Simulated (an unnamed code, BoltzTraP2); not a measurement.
The system is GeF2 (invented, started as CdI2), space group P-3m1.

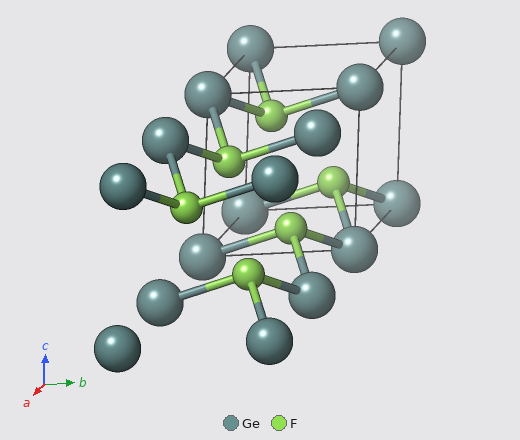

The structure (germanium teal, fluorine green). Bonds to atoms that aren't drawn are left out. 3×1×1 cells are drawn. Some periodic images of atoms are drawn too.

```xyz
3
Lattice="3.5263 0.0000 0.0000 -1.7631 3.0539 0.0000 0.0000 0.0000 3.8421" Properties=species:S:1:pos:R:3 pbc="T T T"
Ge    0.0000    0.0000    0.0000
F     0.0000    2.0359    0.9237
F     1.7631    1.0180    2.9184
```

Computed with the unnamed code: DFT LDA, scalar-relativistic, plane waves, PAW. Run with cutoff 420 eV, 9×9×8 k-mesh, Gaussian occupations, smearing width 0.01 eV, band mesh 15×15×12. Semilocal functionals usually give gaps that are too small, and light masses that are too light along with them. Spin–orbit coupling is left out, which can shift and split bands of the heavier elements. The structure was built on a prototype and is not known to exist; its stability against other structures was not tested.

Predict the electronic bands.

The 28 valence electrons fill 14 bands exactly, which allows a gap. The path shows an indirect gap of 1.70 eV (valence top at H, conduction bottom at A). The least direct gap is 3.11 eV.

Electronic bands along the path, in eV, zero at the Fermi level of the run; v1 is the highest filled band, c1 the lowest empty one:

```tsv
point	v4	v3	v2	v1	c1	c2	c3
Γ	-4.79	-4.79	-4.14	-3.56	2.75	5.44	5.44
M	-4.83	-4.24	-4.18	-1.24	3.04	5.20	6.38
K	-4.82	-4.46	-4.46	-1.06	4.76	4.76	5.20
Γ	-4.79	-4.79	-4.14	-3.56	2.75	5.44	5.44
A	-4.94	-4.88	-4.88	-2.26	0.85	5.39	5.39
L	-4.73	-4.34	-4.26	-1.28	2.13	4.75	6.38
H	-5.75	-3.79	-3.79	-0.85	2.94	5.03	5.03
A	-4.94	-4.88	-4.88	-2.26	0.85	5.39	5.39
jump to L	-4.73	-4.34	-4.26	-1.28	2.13	4.75	6.38
M	-4.83	-4.24	-4.18	-1.24	3.04	5.20	6.38
jump to H	-5.75	-3.79	-3.79	-0.85	2.94	5.03	5.03
K	-4.82	-4.46	-4.46	-1.06	4.76	4.76	5.20
```

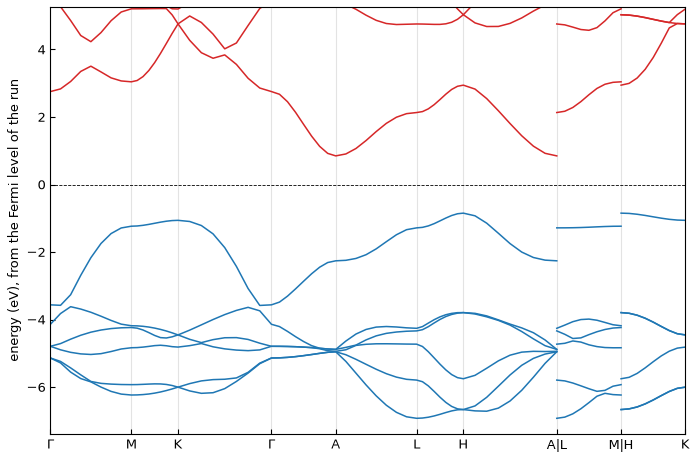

Electronic bands along the path; lines of filled and empty bands in two colours.

Wall times in the study that this comes from, which may hold more runs than are used here (GeF2, 3 atoms), all on 2 threads of Arm Neoverse V1, shared host:

| program | run | level | k-mesh | cutoff | dense mesh | runs | wall time |
| --- | --- | --- | --- | --- | --- | --- | --- |
| unnamed code | SCF | LDA | 9×9×4 | 420 eV | – | 1 | 1.4 s |
| unnamed code | cell relaxation | LDA | 9×9×4 to 9×9×8 | 420 eV | – | 3 | 10 to 14 s each |
| unnamed code | SCF, dense-mesh levels and bands, from a saved state | LDA | 9×9×8 | 420 eV | 15×15×12 | 1 | 6.5 s |
| unnamed code | SCF and states at listed k-points, from a saved state | LDA | 9×9×8 | 420 eV | – | 1 | 3.1 s |
| BoltzTraP2 | BoltzTraP2 interpolation and integration | LDA | – | – | 15×15×12 | 1 | 5.1 s |
| unnamed code | relaxation of atoms and states at listed k-points | LDA | 9×9×6 | 420 eV | – | 6 | 4.4 to 9.6 s each |
| unnamed code | SCF (altered settings) | LDA | 9×9×6 | 420 eV | – | 1 | 1.4 s |
| unnamed code | DFPT phonons | LDA | 9×9×8 | 420 eV | – | 1 | 56 s |
| unnamed code | SCF | PBE, spin-orbit | 9×9×8 | 420 eV | – | 1 | 13 s |
| unnamed code | SCF, dense-mesh levels and bands, from a saved state | PBE, spin-orbit | 9×9×8 | 420 eV | 15×15×12 | 1 | 77 s |
| unnamed code | SCF and states at listed k-points, from a saved state | PBE, spin-orbit | 9×9×8 | 420 eV | – | 1 | 33 s |
| BoltzTraP2 | BoltzTraP2 interpolation and integration | PBE, spin-orbit | – | – | 15×15×12 | 1 | 4.3 s |
| unnamed code | SCF | r2SCAN | 9×9×8 | 500 eV | – | 1 | 4.9 s |
| unnamed code | SCF, dense-mesh levels and bands, from a saved state | r2SCAN | 9×9×8 | 500 eV | 15×15×12 | 1 | 12 s |
| unnamed code | SCF and states at listed k-points, from a saved state | r2SCAN | 9×9×8 | 500 eV | – | 1 | 6.1 s |
| BoltzTraP2 | BoltzTraP2 interpolation and integration | r2SCAN | – | – | 15×15×12 | 1 | 5 s |

[Launcher and loader lines and one remark on files are left out of these logs.]

[Logs are printed without paths, hosts, clocks, repeated set-up lines and the standing remarks that a program may print on its own settings, such as how far it seeks lower states.]

[Hosts, paths, dates, database ids (printed as entryN), source tags and the programs' standing remarks are cut or masked in the printed files.]
